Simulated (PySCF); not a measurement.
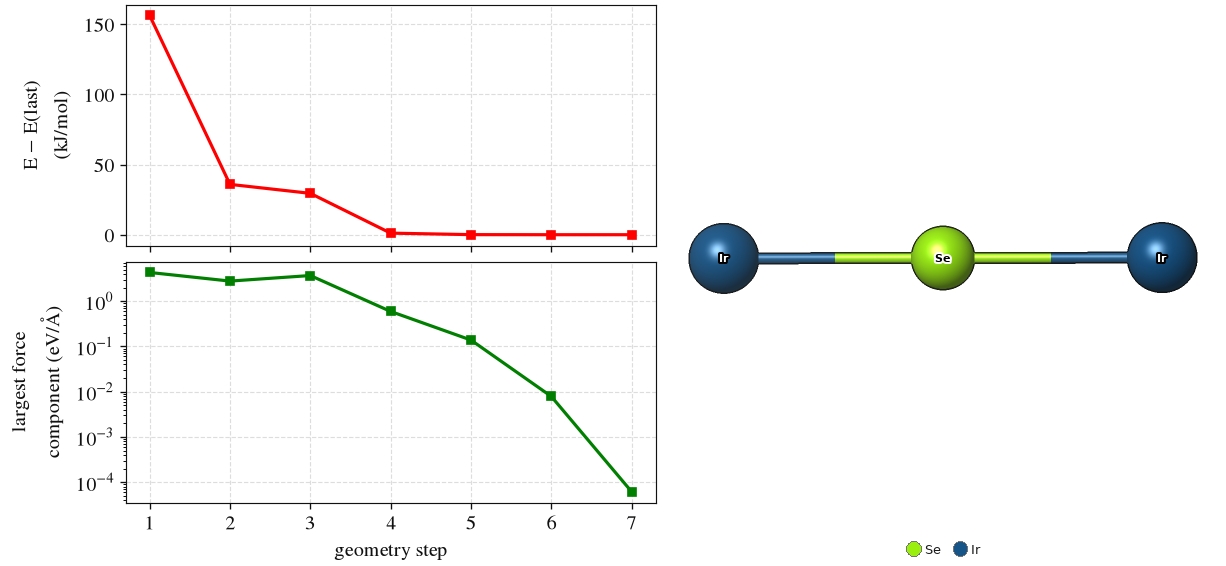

Beside the plot: the molecule at the start.

History of a geometry optimisation. The start has point group D∞h, which is kept. A held symmetry can leave a saddle point.

- system: Ir2Se molecule
- method: RKS-based PBE0, Se def2-TZVP, Ir def2-TZVP with ECP60; non-relativistic Hamiltonian with scalar-relativistic core potentials; density fitting in PySCF 2.14.0

> How did it end, and what did it gain?

The optimisation met its thresholds at geometry 7, counting the start as the first. The energy fell by about 160 kJ/mol from the first step to the last. The largest force component goes from about 4.3 eV/Å at the start to 6 × 10⁻⁵ eV/Å at the end.

> By which step was nine tenths of the energy gained?

By step 4 of 7.

The PySCF run behind this (3 atoms in its input) took 21 s (wall time) on 4 threads (processor not recorded).
